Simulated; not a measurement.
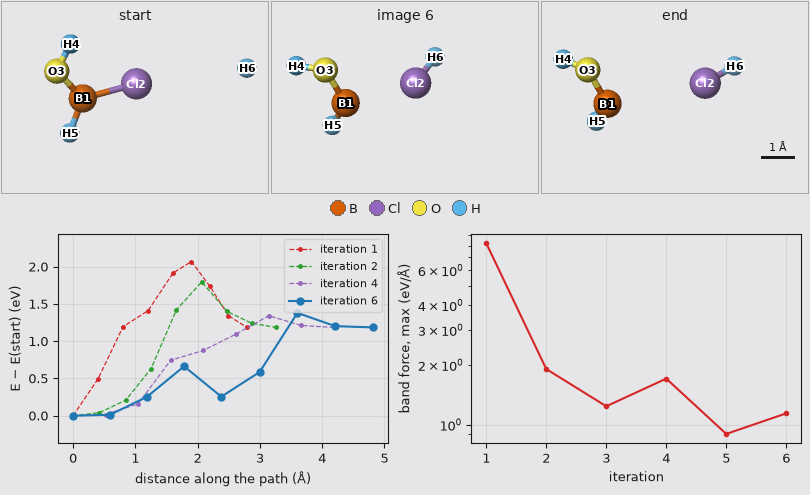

NEB run on BH3OCl (multiplicity 2), made up at the start of BH₂OCl and H. Images are numbered from 0 (start) to 8 (end). The plot follows the band through its iterations. A ball-and-stick model, seen at a tilt.

Theory: UKS PBE0-D4/6-31G* in the program. Set-up: 7 movable images; climbing image; force threshold 0.05 eV/Å; iteration limit 6; starting path through a guess of the saddle point.

Judge this run.

Answer. The result isn't final. The band hadn't converged when the run stopped after 6 iterations. The largest component of the band force went from 8.2 to 1.1 eV/Å. The barrier read from it is provisional: over the last two iterations the highest image moved from 1.34 eV to 1.38 eV. The iteration limit was low. The first iteration put the highest image at 2.07 eV. The highest point, image 6, lies 1.38 eV above the start and 0.19 eV above the end; the end is at +1.19 eV relative to the start. The profile has 2 maxima (images 3, 6) with a dip at image 4 (+0.26 eV), which on an unconverged band is provisional.

Limits of the set-up: the start holds two separate molecules, 3.5 Å apart at their closest, whose relative position is a soft coordinate.

Cost: 48 s on 2 threads of Arm Neoverse V2, with other jobs on the host, peak memory 0.13 GiB.
